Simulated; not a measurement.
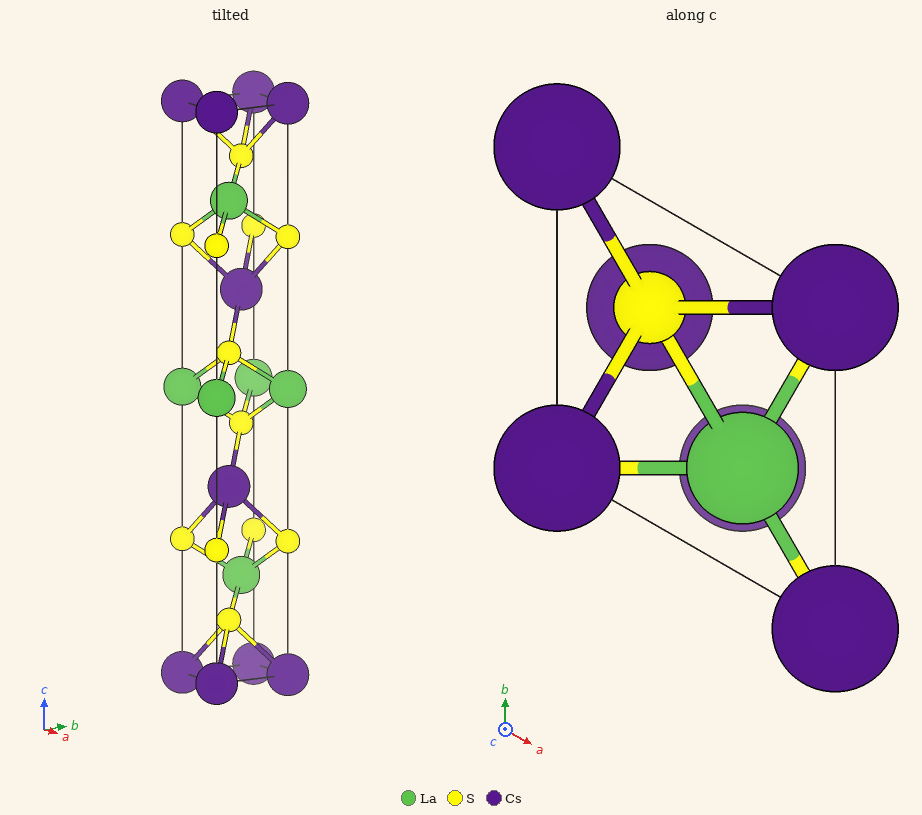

The figure gives a ball-and-stick picture of the atoms, viewed slightly off an axis and along the c axis. One conventional unit cell is framed, with atoms on its boundary repeated. Cell: a = 4.31 Å, b = 4.31 Å, c = 22.99 Å, α = 90.00°, β = 90.00°, γ = 120.00°.

Shown is a generated cell, made by putting these elements into a known structure type (the compound may or may not exist in this form), as it stood before any relaxation. It was run through an electronic-structure code as a DFT input.

Q: Give a description of the structure.

A: The solid is CsLaS$_{2}$. Space group R-3m (No. 166), lattice rhombohedral (trigonal R). It belongs to the family called α-NaFeO₂ type. Cell content 3 Cs, 3 La, 6 S; Z = 3. About every La there are six S in a distorted octahedral arrangement at about 2.9 Å. S bonds to three La and three Cs in a distorted octahedral arrangement (about 2.9 Å to La, 3.4 Å to Cs). Each Cs atom is coordinated by six S in a distorted octahedral arrangement at about 3.4 Å. With all bonds counted the structure is a three-dimensional framework. Leaving out the bonds to Cs, what remains is LaS2 layers parallel to (001).

Level of theory and settings: DFT, PAW plane waves, r2SCAN, cutoff 500 eV, k-points about 0.24 Å⁻¹ apart, Gaussian smearing of 0.13 eV, no spin polarisation.

Q: Metal or not?

A: A semiconductor at this level, with a gap of 2.73 eV on the k-mesh.

Q: How charged are the atoms, by the Bader scheme?

A: Cs +0.77 e; La +1.93 e; S -1.35 e.

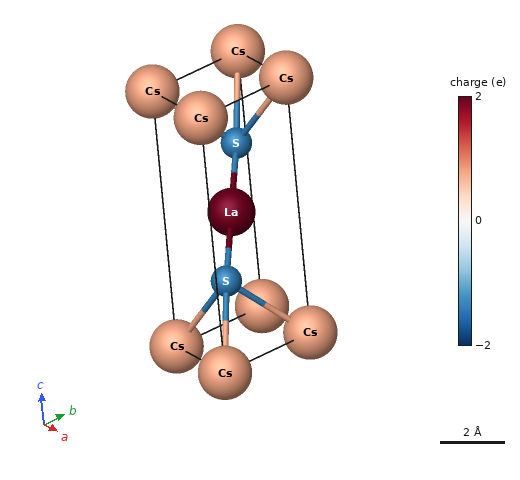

The atoms coloured by those charges. The run's cell of 4 atoms is drawn, so axes and origin can differ from the first picture.

Q: Is this an equilibrium geometry for the method given?

A: No. The largest force is 0.54 eV/Å, on S. The pressure is 2.4 GPa, so the cell would expand. The stress isn't hydrostatic: its largest component is 3.8 GPa.

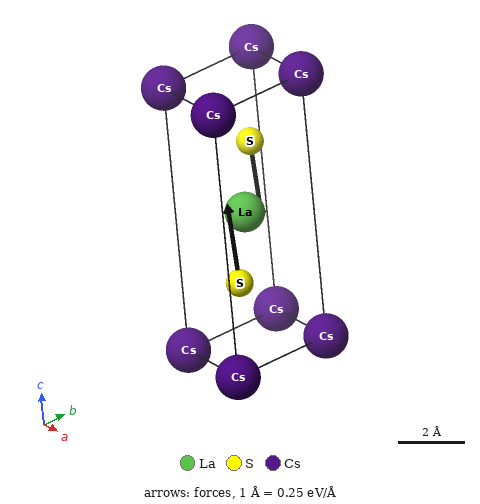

The forces as arrows. The run's cell of 4 atoms is drawn, so axes and origin can differ from the first picture.

Run time: the run behind this (4 atoms in its input) needed 76 s of wall time on one thread (processor not recorded). The program was a development build.
